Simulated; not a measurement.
InSe: geometry relaxation (part 1 of 2)

System: InSe (slab, 8 atoms in the cell).
Method: DFT PBE+D3(BJ), scalar-relativistic, plane waves, PAW, PAW set soft_1.

The run did not end well. The input holds or restrains some coordinates. Forces given for the steps count only the free coordinates. Figures and captions count atoms from 1; the log counts them from 0 in places.

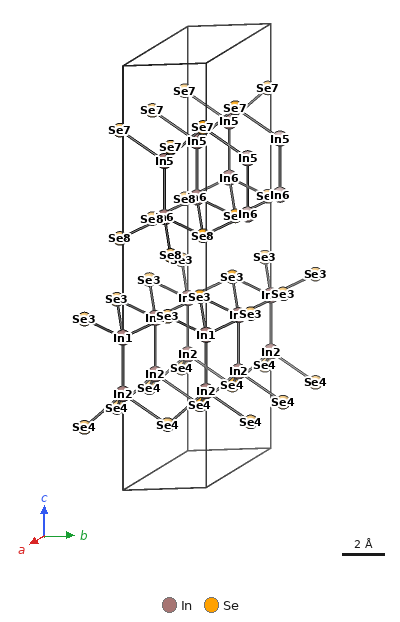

Fig. 1: The structure as given in the input (ball-and-stick view of the 2 × 1 repeat of the cell, with the vacuum cut short, seen slightly off an axis; neighbours outside the cell are drawn fainter; atoms are numbered from 1 in the order of the input). An atom can appear more than once, as a periodic image.

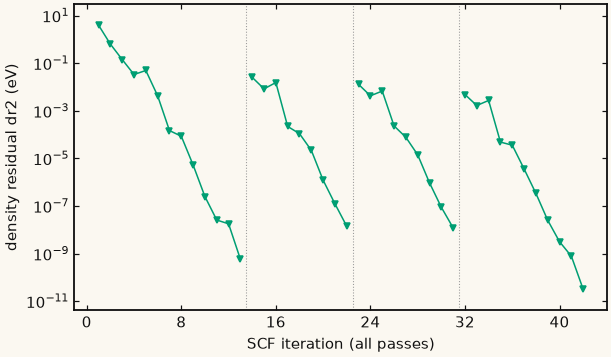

Fig. 2: Convergence of the self-consistent field: density residual dr2 against the SCF iteration. The dotted lines part the SCF passes of the relaxation: geometry steps, rejected trials and re-solves on a re-selected basis. The passes take 13, 9, 9 and 11 iterations.

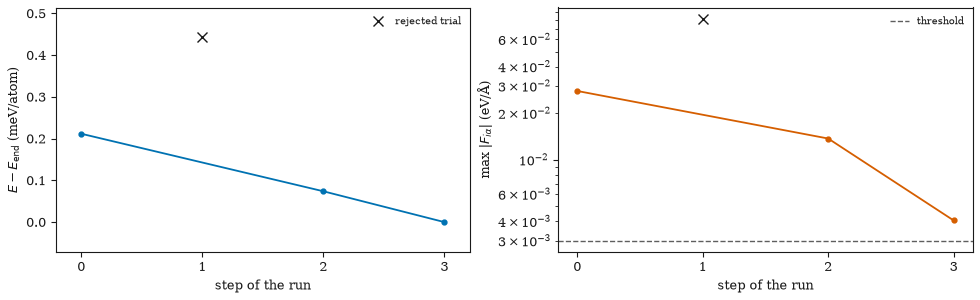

Fig. 3: Progress of the restrained relaxation, step by step (the first geometry is step 0 here and step 1 in the log).

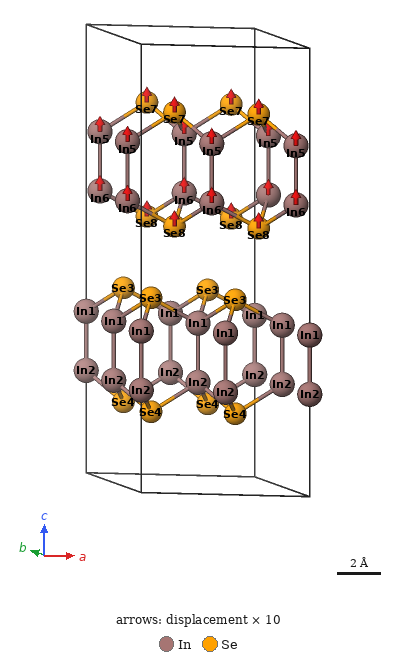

Fig. 4: The starting structure with the displacements as red arrows, magnified 10 times (ball-and-stick view of the 2 × 2 repeat of the cell, with the vacuum cut short, seen slightly off an axis). The run was cut off at its time limit before the relaxation converged, so the last structure is only a point on the way. Over 3 geometry steps the energy falls by 0.2 meV per atom. Largest force component: 0.028 eV/Å at the start, 0.004 eV/Å at the end. The line search rejected the trial step at point 1 (counted from 0) and went back. The largest moves, 0.077 Å, are those of In6 and Se8. Largest moves by element: In 0.077 Å, Se 0.077 Å. The cell doesn't change. (Atoms are counted from 1 in the order of the input.)

The input and output of the run follow.

The input:
```yaml
crystal:
  lattice:
    - [4.0270578145, 0.0, 0.0]
    - [-2.0135289073, 3.4875343699, 0.0]
    - [0.0, 0.0, 28.2720950647]
  atoms:
    - { symbol: In, position: [0.0, 0.0, 0.303795923] }
    - { symbol: In, position: [0.0, 0.0, 0.2049568966] }
    - { symbol: Se, position: [0.3333333333, 0.6666666667, 0.3495264719] }
    - { symbol: Se, position: [0.3333333333, 0.6666666667, 0.1591675463] }
    - { symbol: In, position: [1.0, 1.5, 0.61197979] }
    - { symbol: In, position: [1.0, 1.5, 0.5131404701] }
    - { symbol: Se, position: [0.6666666667, 0.8333333333, 0.6577689237] }
    - { symbol: Se, position: [0.6666666667, 0.8333333333, 0.4674102548] }
basis:
  ecutwfc: 420
kpoints:
  mp_grid: { grid: [9, 9, 1] }
hamiltonian:
  xc: pbe
  pseudopotentials: { kind: paw, paw: { folder: soft_1 } }
  dispersion: d3bj
scf:
  occupations: { method: gaussian, width: 0.05 }
output:
  forces: true
  eigenvalues: true
relax:
  adjacent_minimum: "off"
  f_tol: 0.003
  max_steps: 20
  constraints: [{ site: 3 }, { sites: [0, 1, 2, 4, 5, 6, 7], fix: xy }]
efield:
  axis: 3
  dipole_correction: true
  ramp_width: 0.04
```

Command:
```bash
dft run input.yaml --threads 1 --pin off --max-ram 3072MiB --backend cpu --events-out ev --progress --plain --runs-dir out
```

Output:
```
Engine: dft, aarch64-unknown-linux-gnu
Pseudopotentials: kind: paw
Pseudopotential: In, paw, valence charge 13, recommended cutoff 420 eV (normal), [file]
Pseudopotential: Se, paw, valence charge 16, recommended cutoff 420 eV (normal), [file]
Functional definition: PBE
  parameter kappa = 0.804
  parameter beta = 0.06672455060314922
  exchange = pbe_x(kappa = kappa, mu = beta*pi^2/3)
  correlation = pbe_c(beta = beta)
Crystal: 8 atoms, lattice volume = 397.068 Å³
Basis set: ecut = 420 eV, 7811 PW (Γ), exchange–correlation on 54×54×384 points (8 copies of the dense FFT grid, shifted against one another)
Bands: 70, of which v1, the nominal top of the filled ones, is band 58 counted from 1 (57 counted from 0)
Symmetry: 2 space group operations
k-points: 25 of 81 (time reversal used)
Non-local potential: In, projectors of the file, l = 0: 2, l = 1: 2, l = 2: 2, l = 3: 1
Non-local potential: Se, projectors of the file, l = 0: 2, l = 1: 2, l = 2: 3, l = 3: 1
PAW form: soft (Blöchl's): semilocal exchange-correlation on the pseudo side does not see the compensation charge
PAW one-centre angular grid: In, 590 points (default); XC on 64 Gauss nodes
PAW one-centre angular grid: Se, 590 points (default); XC on 64 Gauss nodes
Initial density: superposition of atomic densities (neutral atoms: chi_scale 0, normalization atom)
Initial wavefunctions: pseudopotential atomic-orbital guess
Functional: x = pbe(κ = 0.804, μ = 0.2195149727645171), c = pbe(β = 0.06672455060314922)
SCF iter   1: F=—  HF=-44275.049770 eV  |F-HF|=—  |Δ(HF+E_count)|=         —  Δρ=2.25e-2  dr2=3.94e0  ethr=3.10e-3  p=-0.000 e·Å  D=-1.54e-6 V/Å  ΔV_dip=0.00 eV  dr2_dipole=2.07e-8  V_vac-E_F(+/−)=5.64/5.64 eV  ⟨swp⟩=7.2  Hψ=7382  notcnv=0  defer=9
efield: sawtooth ramp at fractional position 0.8885 (placed from the atoms, in the widest stretch of the axis that holds none; the zero of the levels goes with the place), width 0.0400; the density the first Hamiltonian is built on has a dipole p = -0.000 e·Å; the dipole correction subtracts the counter field D = -1.54e-6 V/Å, which shifts the + side's vacuum level by +0.00 eV against the − side's; the planar-averaged density in the ramp window peaks in size at 1.2e-5 e/Å³
preconditioner: auto → Resta (q_TF=auto, 2.222 Å⁻¹)  ε∞=2.4  [insulator: Δε(μ)=1.236 eV  Ē_g=13.579 eV  σ=0.050 eV  W_gap=1.00  n_scr=86 (ndim 8)  ℏωp=16.2 eV  f_vac=0.401  D(μ)=0.00/eV (n_scr^D=0)  ε∞_Penn≈2.4  vacuum switching on, ρ_ref=1.3e-2 e/Å³]
SCF iter   2: F=—  HF=-44274.196507 eV  |F-HF|=—  |Δ(HF+E_count)|=   8.53e-1  Δρ=1.11e-2  dr2=6.32e-1  ethr=3.10e-3  p=-0.000 e·Å  D=-4.05e-5 V/Å  ΔV_dip=0.00 eV  dr2_dipole=2.26e-7  V_vac-E_F(+/−)=5.66/5.66 eV  ⟨swp⟩=3.2  Hψ=2632  notcnv=0  defer=182
SCF iter   3: F=—  HF=-44274.136411 eV  |F-HF|=—  |Δ(HF+E_count)|=   6.01e-2  Δρ=5.90e-3  dr2=1.42e-1  ethr=5.45e-4  p=0.000 e·Å  D=7.06e-5 V/Å  ΔV_dip=-0.00 eV  dr2_dipole=6.41e-7  V_vac-E_F(+/−)=5.23/5.23 eV  ⟨swp⟩=3.0  Hψ=2258  notcnv=0  defer=182
SCF iter   4: F=—  HF=-44274.138175 eV  |F-HF|=—  |Δ(HF+E_count)|=   1.76e-3  Δρ=1.36e-3  dr2=3.33e-2  ethr=1.22e-4  p=-0.000 e·Å  D=-2.11e-4 V/Å  ΔV_dip=0.01 eV  dr2_dipole=6.19e-6  V_vac-E_F(+/−)=5.22/5.21 eV  ⟨swp⟩=2.0  Hψ=2087  notcnv=0  defer=182
SCF iter   5: F=—  HF=-44274.141851 eV  |F-HF|=—  |Δ(HF+E_count)|=   3.68e-3  Δρ=1.01e-3  dr2=4.92e-2  ethr=2.87e-5  p=0.001 e·Å  D=3.25e-4 V/Å  ΔV_dip=-0.01 eV  dr2_dipole=1.47e-5  V_vac-E_F(+/−)=5.02/5.03 eV  ⟨swp⟩=2.0  Hψ=2051  notcnv=0  defer=182
SCF iter   6: F=—  HF=-44274.137944 eV  |F-HF|=—  |Δ(HF+E_count)|=   3.91e-3  Δρ=3.80e-4  dr2=4.25e-3  ethr=2.87e-5  p=0.000 e·Å  D=3.79e-5 V/Å  ΔV_dip=-0.00 eV  dr2_dipole=2.30e-7  V_vac-E_F(+/−)=5.09/5.09 eV  ⟨swp⟩=1.8  Hψ=1823  notcnv=0  defer=182
SCF iter   7: F=—  HF=-44274.137888 eV  |F-HF|=—  |Δ(HF+E_count)|=   5.68e-5  Δρ=1.06e-4  dr2=1.47e-4  ethr=3.67e-6  p=0.000 e·Å  D=1.92e-4 V/Å  ΔV_dip=-0.01 eV  dr2_dipole=5.14e-6  V_vac-E_F(+/−)=5.10/5.11 eV  ⟨swp⟩=1.8  Hψ=1733  notcnv=0  defer=182
SCF iter   8: F=—  HF=-44274.138038 eV  |F-HF|=—  |Δ(HF+E_count)|=   1.51e-4  Δρ=5.11e-5  dr2=8.50e-5  ethr=1.26e-7  p=-0.002 e·Å  D=-7.56e-4 V/Å  ΔV_dip=0.02 eV  dr2_dipole=7.92e-5  V_vac-E_F(+/−)=5.12/5.10 eV  ⟨swp⟩=2.0  Hψ=2041  notcnv=0  defer=182
SCF iter   9: F=—  HF=-44274.138027 eV  |F-HF|=—  |Δ(HF+E_count)|=   1.12e-5  Δρ=1.87e-5  dr2=5.27e-6  ethr=7.33e-8  p=0.000 e·Å  D=1.80e-4 V/Å  ΔV_dip=-0.01 eV  dr2_dipole=4.39e-6  V_vac-E_F(+/−)=5.10/5.11 eV  ⟨swp⟩=2.0  Hψ=1810  notcnv=0  defer=182
SCF iter  10: F=—  HF=-44274.138027 eV  |F-HF|=—  |Δ(HF+E_count)|=   4.34e-7  Δρ=6.10e-6  dr2=2.48e-7  ethr=4.54e-9  p=0.000 e·Å  D=2.58e-5 V/Å  ΔV_dip=-0.00 eV  dr2_dipole=1.01e-7  V_vac-E_F(+/−)=5.11/5.11 eV  ⟨swp⟩=2.7  Hψ=2858  notcnv=0  defer=184
iter 11 did not close the SCF: its close was put off until two iterations running show no level that it waits for move by more than its bar (scf_convergence_deferred on its scf_iter line)
SCF iter  11: F=-44274.138027 eV  HF=-44274.138027 eV  |F-HF|=1.47e-8  |Δ(HF+E_count)|=   1.25e-7  Δρ=2.50e-6  dr2=2.56e-8  ethr=1.94e-10  p=0.000 e·Å  D=2.65e-6 V/Å  ΔV_dip=-0.00 eV  dr2_dipole=1.66e-9  V_vac-E_F(+/−)=5.11/5.11 eV  ⟨swp⟩=13.1  Hψ=8394  notcnv=0
iter 12 did not close the SCF: its close was put off until two iterations running show no level that it waits for move by more than its bar (scf_convergence_deferred on its scf_iter line)
SCF iter  12: F=-44274.138027 eV  HF=-44274.138027 eV  |F-HF|=1.47e-8  |Δ(HF+E_count)|=   2.95e-8  Δρ=9.39e-7  dr2=1.78e-8  ethr=2.21e-11  p=-0.000 e·Å  D=-1.26e-6 V/Å  ΔV_dip=0.00 eV  dr2_dipole=4.21e-12  V_vac-E_F(+/−)=5.11/5.11 eV  ⟨swp⟩=2.0  Hψ=5220  notcnv=0
SCF iter  13: F=-44274.138027 eV  HF=-44274.138027 eV  |F-HF|=2.55e-10  |Δ(HF+E_count)|=   2.01e-9  Δρ=2.89e-7  dr2=5.80e-10  ethr=1.53e-11  p=-0.000 e·Å  D=-8.73e-7 V/Å  ΔV_dip=0.00 eV  dr2_dipole=7.63e-13  V_vac-E_F(+/−)=5.11/5.11 eV  ⟨swp⟩=2.0  Hψ=4860  notcnv=0
SCF 1 converged in 13 iterations: F = -44274.138027 eV  dr2 = 5.80e-10
  greatest PAW one-centre occupation: 1.000 electrons in one spin orbital (limit 2), on the Se atom at site 2 (counted from 0), in its partial waves of l = 2
relax step   1: F+E_penalty+E_count = -44274.13802685 eV  Δ(F+E_penalty+E_count) = +0.000e0 eV  max|allowed force component| = 2.780e-2 eV/Å  Δτ_max = 0.0000 Å  (13 SCF iters, dr2 threshold 2.25e-7 eV, accepted)
Initial density: handed on by an earlier stage of this run
Initial wavefunctions: those handed on with the density
iter 1 solved again at ethr=2.17e-5 eV; its pass at ethr=3.10e-3 eV (dr2=2.52e-2 eV) is discarded
SCF iter   1: F=—  HF=-44274.137326 eV  |F-HF|=—  |Δ(HF+E_count)|=         —  Δρ=3.36e-3  dr2=2.53e-2  ethr=2.17e-5  p=0.000 e·Å  D=3.70e-7 V/Å  ΔV_dip=-0.00 eV  dr2_dipole=4.07e-4  V_vac-E_F(+/−)=5.12/5.12 eV  ⟨swp⟩=2.0  Hψ=6468  notcnv=0  defer=182
efield: sawtooth ramp at fractional position 0.8885 (handed on by an earlier solve), width 0.0400; the density the first Hamiltonian is built on has a dipole p = 0.000 e·Å; the dipole correction subtracts the counter field D = 3.70e-7 V/Å, which shifts the + side's vacuum level by -0.00 eV against the − side's; the planar-averaged density in the ramp window peaks in size at 3.2e-6 e/Å³
preconditioner: auto → Resta (q_TF=auto, 2.222 Å⁻¹)  ε∞=2.4  [insulator: Δε(μ)=1.163 eV  Ē_g=13.862 eV  σ=0.050 eV  W_gap=1.00  n_scr=86 (ndim 8)  ℏωp=16.2 eV  f_vac=0.420  D(μ)=0.00/eV (n_scr^D=0)  ε∞_Penn≈2.4  vacuum switching on, ρ_ref=1.4e-2 e/Å³]
SCF iter   2: F=—  HF=-44274.136224 eV  |F-HF|=—  |Δ(HF+E_count)|=   1.10e-3  Δρ=1.72e-3  dr2=8.31e-3  ethr=2.17e-5  p=-0.009 e·Å  D=-4.16e-3 V/Å  ΔV_dip=0.12 eV  dr2_dipole=9.56e-4  V_vac-E_F(+/−)=5.20/5.08 eV  ⟨swp⟩=2.0  Hψ=1751  notcnv=0  defer=182
SCF iter   3: F=—  HF=-44274.137887 eV  |F-HF|=—  |Δ(HF+E_count)|=   1.66e-3  Δρ=9.52e-4  dr2=1.53e-2  ethr=7.16e-6  p=0.014 e·Å  D=6.26e-3 V/Å  ΔV_dip=-0.18 eV  dr2_dipole=6.63e-3  V_vac-E_F(+/−)=4.99/5.17 eV  ⟨swp⟩=2.0  Hψ=2115  notcnv=0  defer=182  recentre
SCF iter   4: F=—  HF=-44274.136083 eV  |F-HF|=—  |Δ(HF+E_count)|=   1.80e-3  Δρ=1.47e-4  dr2=2.19e-4  ethr=7.16e-6  p=-0.003 e·Å  D=-1.44e-3 V/Å  ΔV_dip=0.04 eV  dr2_dipole=9.20e-5  V_vac-E_F(+/−)=5.14/5.09 eV  ⟨swp⟩=2.0  Hψ=1880  notcnv=0  defer=182
SCF iter   5: F=—  HF=-44274.136075 eV  |F-HF|=—  |Δ(HF+E_count)|=   8.45e-6  Δρ=8.51e-5  dr2=1.09e-4  ethr=1.89e-7  p=-0.000 e·Å  D=-1.27e-4 V/Å  ΔV_dip=0.00 eV  dr2_dipole=2.52e-5  V_vac-E_F(+/−)=5.12/5.12 eV  ⟨swp⟩=2.1  Hψ=2211  notcnv=0  defer=182
SCF iter   6: F=—  HF=-44274.136074 eV  |F-HF|=—  |Δ(HF+E_count)|=   1.03e-6  Δρ=4.67e-5  dr2=2.18e-5  ethr=9.44e-8  p=-0.001 e·Å  D=-6.39e-4 V/Å  ΔV_dip=0.02 eV  dr2_dipole=1.08e-6  V_vac-E_F(+/−)=5.12/5.10 eV  ⟨swp⟩=2.0  Hψ=1801  notcnv=0  defer=182
SCF iter   7: F=—  HF=-44274.136174 eV  |F-HF|=—  |Δ(HF+E_count)|=   1.00e-4  Δρ=1.99e-5  dr2=1.21e-6  ethr=1.88e-8  p=-0.001 e·Å  D=-5.18e-4 V/Å  ΔV_dip=0.01 eV  dr2_dipole=2.75e-9  V_vac-E_F(+/−)=5.12/5.11 eV  ⟨swp⟩=2.0  Hψ=2106  notcnv=0  defer=184
SCF iter   8: F=—  HF=-44274.136175 eV  |F-HF|=—  |Δ(HF+E_count)|=   8.35e-7  Δρ=5.73e-6  dr2=1.23e-7  ethr=1.04e-9  p=-0.001 e·Å  D=-5.08e-4 V/Å  ΔV_dip=0.01 eV  dr2_dipole=2.05e-10  V_vac-E_F(+/−)=5.12/5.11 eV  ⟨swp⟩=2.0  Hψ=2354  notcnv=0  defer=184
SCF iter   9: F=-44274.136175 eV  HF=-44274.136175 eV  |F-HF|=1.36e-8  |Δ(HF+E_count)|=   1.48e-7  Δρ=1.76e-6  dr2=1.40e-8  ethr=4.17e-11  p=-0.001 e·Å  D=-5.06e-4 V/Å  ΔV_dip=0.01 eV  dr2_dipole=1.05e-10  V_vac-E_F(+/−)=5.12/5.11 eV  ⟨swp⟩=12.0  Hψ=7965  notcnv=0
SCF 2 converged in 9 iterations: F = -44274.136175 eV  dr2 = 1.40e-8
relax step   2: F+E_penalty+E_count = -44274.13617510 eV  Δ(F+E_penalty+E_count) = +1.852e-3 eV  max|allowed force component| = 8.161e-2 eV/Å  Δτ_max = 0.1118 Å  (9 SCF iters, dr2 threshold 4.83e-8 eV, rejected (line search))
```

The PBE+D3(BJ) relaxation behind this (8 atoms in its input) was stopped at its time limit after 5.3 min of wall time on one thread of Arm Neoverse V2, with a peak memory of 0.82 GiB. The host was shared with other jobs. The program was a development build.
